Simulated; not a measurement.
AlN: single-point calculation

System: AlN (Pm-3m, 2 atoms in the cell).
Method: DFT, PBEsol, plane waves, PAW.

The structure was built on a prototype by a generator. The run did not end well. The geometry comes from this level: r2SCAN.

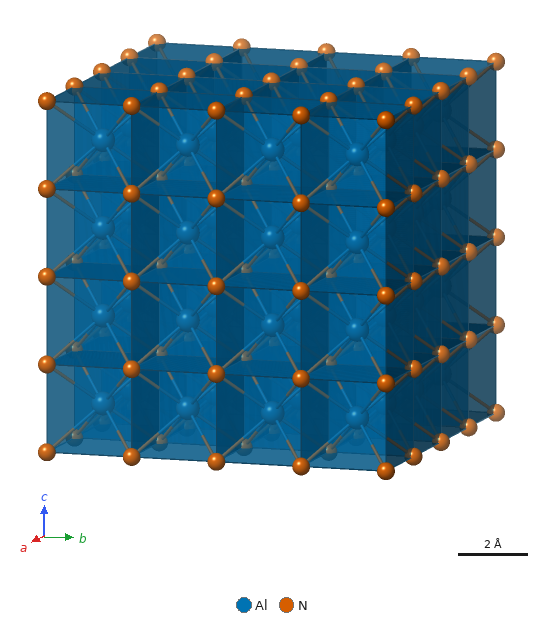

Fig. 1: The structure (polyhedral view of the cell of the calculation, repeated 3 × 3 × 3, seen slightly off an axis; polyhedra are completed across the faces of the cell). An atom can appear more than once, as a periodic image.

## The input
```yaml
crystal:
  lattice:
    - [2.5854596279, 0.0, 0.0]
    - [0.0, 2.5854596279, 0.0]
    - [0.0, 0.0, 2.5854596279]
  atoms:
    - { symbol: Al, position: [0.0, 0.0, 0.0] }
    - { symbol: "N", position: [0.5, 0.5, 0.5] }
kpoints:
  mp_grid: { grid: [6, 6, 6] }
hamiltonian:
  xc: pbesol
scf:
  occupations: { method: fermi_dirac, width: 0.02 }
output:
  optics:
    e_range: [2, 20]
    de: 0.05
    sigma: 0.15
    scissors: -3
    scheme: gaussian
    drude_damping: 0.05
    bands: { spectra_wanted_up_to: 20 }
```

Machine: 4 threads of Arm Neoverse V1, 24 GiB of memory available, shared host.

Run as:
```bash
dft run input.yaml --threads 4 --pin off --max-ram 3686MiB --backend cpu --events-out ev --progress --plain --runs-dir out
```

## The program's output
```
Engine: dft, aarch64-unknown-linux-gnu
Pseudopotentials: kind: paw
Pseudopotential: Al, paw, valence charge 3, recommended cutoff 420 eV (normal), Al.paw
Pseudopotential: N, paw, valence charge 5, recommended cutoff 420 eV (normal), N.paw
Functional definition: PBEsol
  exchange = pbesol_x
  correlation = pbesol_c
Crystal: 2 atoms, lattice volume = 17.283 Å³
Basis set: ecut = 420 eV, 341 PW (Γ)
Bands: 8, of which v1, the nominal top of the filled ones, is band 4 counted from 1 (3 counted from 0)
Symmetry: 48 space group operations
Space group: Pm-3m (ITA 221), of the structure as read, at distance tolerance 2.6e-5 Å
k-points: 20 of 216
Non-local potential: Al, projectors of the file, l = 0: 2, l = 1: 2, l = 2: 1
Non-local potential: N, projectors of the file, l = 0: 2, l = 1: 2, l = 2: 1
PAW form: soft (Blöchl's): semilocal exchange-correlation on the pseudo side does not see the compensation charge
PAW frozen core: Al, regenerated for the run's functional, and the local potential with it (the file was generated under x = pbe(κ = 0.804, μ = 0.2195149727645171), c = pbe(β = 0.06672455060314922))
PAW frozen core: N, regenerated for the run's functional, and the local potential with it (the file was generated under x = pbe(κ = 0.804, μ = 0.2195149727645171), c = pbe(β = 0.06672455060314922))
PAW one-centre angular grid: Al, 110 points (default); XC on 64 Gauss nodes
PAW one-centre angular grid: N, 110 points (default); XC on 64 Gauss nodes
Initial density: superposition of atomic densities (neutral atoms: chi_scale 0, normalization atom), corrected by the library's trained network
Initial wavefunctions: pseudopotential atomic-orbital guess
Functional: x = pbesol(κ = 0.804, μ = 0.12345679012345678), c = pbesol(β = 0.046)
SCF iter   1: F=—  HF=-902.642574 eV  |F-HF|=—  |Δ(HF+E_count)|=         —  Δρ=9.18e-3  dr2=1.38e-2  ethr=1.77e-3  ⟨swp⟩=5.1  Hψ=1146  notcnv=0
preconditioner: auto → none  [metal: Δε(μ)=0.029 eV  Ē_g=14.690 eV  σ=0.020 eV  W_gap=0.33  n_scr=0 (ndim 8)  ℏωp=25.3 eV  f_vac=0.000  D(μ)=1.65/eV (n_scr^D=18)]
SCF iter   2: F=—  HF=-902.640962 eV  |F-HF|=—  |Δ(HF+E_count)|=   1.61e-3  Δρ=4.41e-3  dr2=3.19e-3  ethr=1.72e-4  ⟨swp⟩=1.2  Hψ=324  notcnv=0
SCF iter   3: F=—  HF=-902.640512 eV  |F-HF|=—  |Δ(HF+E_count)|=   4.51e-4  Δρ=5.26e-4  dr2=5.08e-5  ethr=3.99e-5  ⟨swp⟩=2.1  Hψ=223  notcnv=0
SCF iter   4: F=—  HF=-902.640506 eV  |F-HF|=—  |Δ(HF+E_count)|=   5.89e-6  Δρ=2.44e-5  dr2=5.23e-8  ethr=6.36e-7  ⟨swp⟩=1.8  Hψ=194  notcnv=0
SCF iter   5: F=—  HF=-902.640505 eV  |F-HF|=—  |Δ(HF+E_count)|=   1.06e-6  Δρ=4.14e-6  dr2=1.70e-9  ethr=6.54e-10  ⟨swp⟩=2.6  Hψ=237  notcnv=0
SCF iter   6: F=—  HF=-902.640505 eV  |F-HF|=—  |Δ(HF+E_count)|=  3.71e-10  Δρ=5.82e-7  dr2=6.76e-11  ethr=2.12e-11  ⟨swp⟩=1.2  Hψ=172  notcnv=0
SCF iter   7: F=-902.640505 eV  HF=-902.640505 eV  |F-HF|=3.98e-12  |Δ(HF+E_count)|=  1.26e-11  Δρ=1.54e-7  dr2=4.74e-12  ethr=1.00e-12  ⟨swp⟩=2.1  Hψ=329  notcnv=0
SCF 1 converged in 7 iterations: F = -902.640505 eV  dr2 = 4.74e-12
  greatest PAW one-centre occupation: 0.802 electrons in one spin orbital (limit 2), on the N atom at site 1 (counted from 0), in its partial waves of l = 0
```

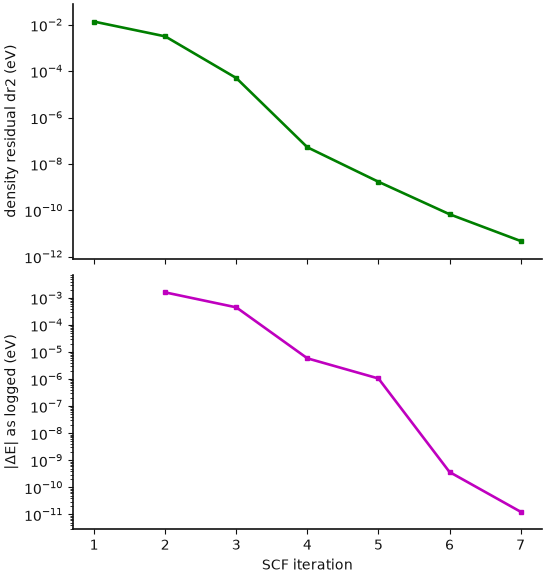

Fig. 2: Convergence of the self-consistent field: density residual dr2 and size of the energy change against the SCF iteration. The residual falls at every step. The field converged; the run failed or was cut off later.

```
NSCF: frozen V_eff on 20 k-points
SCF converged after 7 iterations
Free energy (F): -902.640505 eV
Harris-Foulkes:  -902.640505 eV  (|F-HF|=3.98e-12)
Internal energy: -902.638675 eV  (E = F + TS)
E sigma→0 (E₀):  -902.639590 eV
Entropy (-TS):   -0.001830 eV (-0.915 meV/atom)
Fermi energy:    12.591270 eV
--- Per-component energies (eV) ---
  E_band       = 41.131227
  E_kinetic    = 158.336525
  E_local      = -163.473348  (includes V_loc(G=0)·N_el)
  E_nonlocal   = 54.931347
  E_hartree    = 60.736929
  E_xc         = -101.060864
  E_vxc        = -108.073815  (∫ρ·V_xc dr)
  E_paw        = -576.522949  (= ΣΔE_a)
  E_vpaw       = -22.063397  (= ΣTr[D̂ρ^β])
  E_aug_tail   = 0.000088  (compensation charges beyond the density's cutoff)
  E_ewald      = -335.633641
  E_core_change = 0.047238  (= ΣΔE_core)
  E_smearing   = -0.001830  (= −TS)
  E_closure    = 0.000000  (closes the sum)
  Σ components = -902.640505   (vs F -902.640505, Δ=0.00e0)
--- Band table (eV; the first three rows and the last of 20) ---
  k-point 0: bands = ["-6.2243", "10.7398", "10.7398", "10.7398", "13.4254", "18.4108", "18.4108", "28.2631"]
  k-point 1: bands = ["-5.7526", "7.6723", "10.9773", "10.9773", "14.7410", "18.9795", "20.1247", "27.2949"]
  k-point 2: bands = ["-4.4890", "3.8184", "11.5108", "11.5108", "16.1344", "20.5867", "20.7234", "25.2881"]
  k-point 19: bands = ["0.5605", "7.2094", "7.2094", "7.2094", "13.6792", "13.6792", "13.6792", "20.0837"]
Error: optics analysis refused: output.optics.scissors = -3 eV cannot be applied: band 3 at k-point 8 (solve channel 0) holds f = 9.252e-1 (where the SCF narrowed its smearing, at scf.occupations.width as typed), while an insulator holds g_s = 2 up to the highest filled band and none above it, so the state has no one set of filled bands for the shift to part from the empty ones. If a smearing fills the bands of a crystal with a gap, narrow scf.occupations.width until they fill whole; or set output.optics.scissors to 0; or drop output.optics
```

## Outcome

| quantity | value |
| --- | --- |
| outcome | ended with an error |
| space group (tolerance 0.01 Å) | Pm-3m (221) |
| electrons treated | 8 |
| free energy | −902.6405 eV |
| Fermi energy | 12.591 eV |
| wall time | 0.69 s (CPU time 1.2 s) |
| peak memory | 0.25 GiB |

## What went wrong

Some settings of this run were drawn to be unusual or wrong. The run ended with an error. Notes on the run: an analysis step after the SCF failed.
